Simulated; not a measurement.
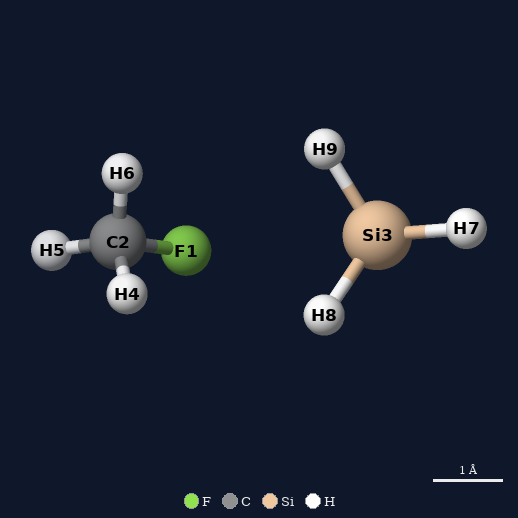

The atoms are numbered. State: neutral, doublet. The computed structure is the end point of a PBE0-D4/def2-TZVP optimisation.

Describe the coordination of atom 3.

Si3 has 3 neighbours (H7 at 1.49, H8 at 1.49, H9 at 1.49 Å); the arrangement is trigonal pyramidal.

Describe the coordination of atom 2.

C2 has 4 neighbours (F1 at 1.38, H4 at 1.09, H5 at 1.09, H6 at 1.09 Å); the arrangement is tetrahedral.

Time and hardware: the PBE0-D4/def2-TZVP run behind this (9 atoms in its input) needed 41 s of wall time on 4 threads (processor not recorded). The program was a development build.
